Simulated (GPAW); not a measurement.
# Deformation density of CdO

CdO (space group Fm3̄m, No. 225), with a = 4.761 Å. Plotted is the density by PBE in GPAW (a 550 eV cutoff and 7 × 7 × 7 k-points) minus the superposed densities of free spherical atoms, in a plane that holds the shortest Cd–O distance. The geometry is the one relaxed with PBE. Red marks more electrons than in the free atoms, blue fewer; grey discs hide the 0.65 Å about each nucleus in or near the plane.

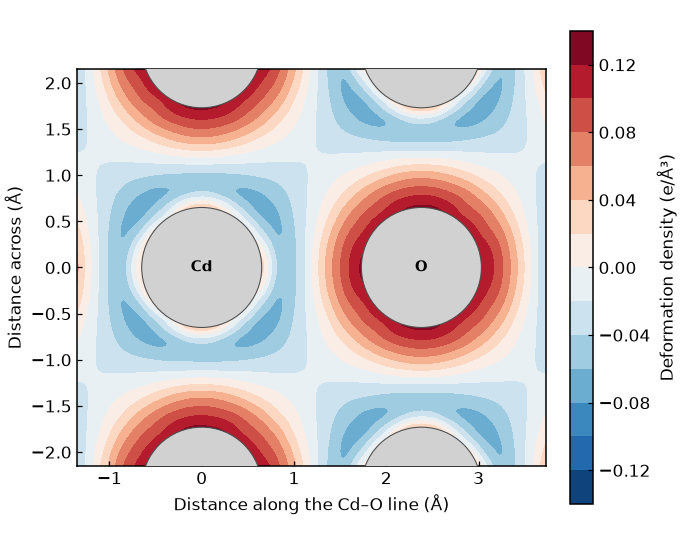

Cd and O are 2.38 Å apart. Halfway between them the deformation density is −0.002 e/Å³. Summed over the region nearest to each atom, the charges are O −0.43 e and Cd +0.43 e (positive: electrons lost). Charges counted in this way are much smaller than oxidation numbers. In the whole cell, more than half an ångström from the nuclei, the deformation density runs from −0.082 to 0.141 e/Å³.

Unless a measurement is named, the values are calculated.

Run time: 5.6 s on 4 MPI ranks of Intel Xeon Platinum 8375C at 2.90GHz (Ice Lake), shared host (GPAW, SCF and density, PBE, CdO, 2 atoms, k-mesh 7×7×7, cutoff 550 eV).
